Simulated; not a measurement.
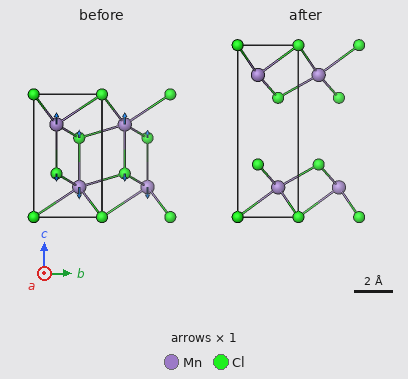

The structure of a crystal of Mn₂Cl₃ (built on the A-type sesquioxide_164 type) (coarse preliminary run) before (left) and after (right) a relaxation, at one scale. The blue arrows give the displacements (the part carried along by the change of the cell is left out), at their true length.

The picture is a ball-and-stick view of the cell of the calculation, repeated 1 × 2 × 1 with one cell outlined, seen along the a axis.

Case: A-type sesquioxide type (P-3m1, No. 164).

These are results of DFT PBE, scalar-relativistic, plane waves, PAW, not measurements.

The input:
```yaml
crystal:
  lattice:
    - [4.2225261004, 0.0, 0.0]
    - [-2.1112630502, 3.6568148711, 0.0]
    - [0.0, 0.0, 6.5695647197]
  atoms:
    - { symbol: Mn, position: [0.3333333333, 0.6666666667, 0.245], spin: 4.46 }
    - { symbol: Mn, position: [0.6666666667, 0.3333333333, 0.755], spin: 4.46 }
    - { symbol: Cl, position: [0.0, 0.0, 0.0] }
    - { symbol: Cl, position: [0.3333333333, 0.6666666667, 0.645] }
    - { symbol: Cl, position: [0.6666666667, 0.3333333333, 0.355] }
basis:
  ecutwfc: 420
kpoints:
  mp_grid: { grid: [6, 6, 4] }
hamiltonian:
  xc: pbe
scf:
  occupations: { method: gaussian, width: 0.1 }
  lower_state_search: "off"
output:
  forces: true
  stress: true
  eigenvalues: true
  populations: true
magnetization:
  spin_polarized: true
relax:
  adjacent_minimum: "off"
  f_tol: 0.04
  max_steps: 70
  cell: { stress_tol: 0.4 }
```

Run as
```bash
dft run input.yaml --threads 1 --pin off --max-ram 2560MiB --backend cpu --events-out ev --progress --plain --runs-dir out
```

Describe what moved and what it gained.

The largest moves relative to the cell, 0.66 Å, are those of Mn1 and Mn2. Mn2 goes along +c. By element the largest moves are Mn 0.66 Å, Cl 0.45 Å. The volume changes by +10.8 %, with a = b 4.223 → 3.755 Å (−11.1 %), c 6.570 → 9.203 Å (+40.1 %). Some distances before and after: Mn1–Cl4 2.628 → 4.795 Å, Mn1–Cl3 2.921 → 2.689 Å, Mn1–Cl5 2.543 → 2.490 Å. Near contacts open: Mn1–Cl4 (2.63 → 4.80 Å), Mn2–Cl5 (2.63 → 4.80 Å). Bond angles that change, for instance: Mn1–Cl5–Mn1 112.3° → 97.9°, Cl5–Mn1–Cl5 112.3° → 97.9°, Cl3–Mn1–Cl5 75.9° → 86.6°. The space group stays P-3m1 (No. 164). After 15 accepted moves (19 points after the start) the energy has fallen by 177 meV per atom. Largest force component: 0.73 eV/Å at the start, 0.0097 eV/Å at the end. The pressure goes from 0.93 to 0.06 GPa. The line search rejected the trial steps at points 8, 11 of the run, counted from 0. At 2 points the geometry stayed and the basis and grid were re-selected for the new cell (energy shift of 13.4 meV per atom at most each time).

The PBE cell relaxation behind this (5 atoms in its input) needed 4.3 min of wall time on one thread of Intel Xeon Platinum 8375C (Ice Lake), with a peak memory of 0.52 GiB. The host was shared, so the time is rough. The program was a development build.
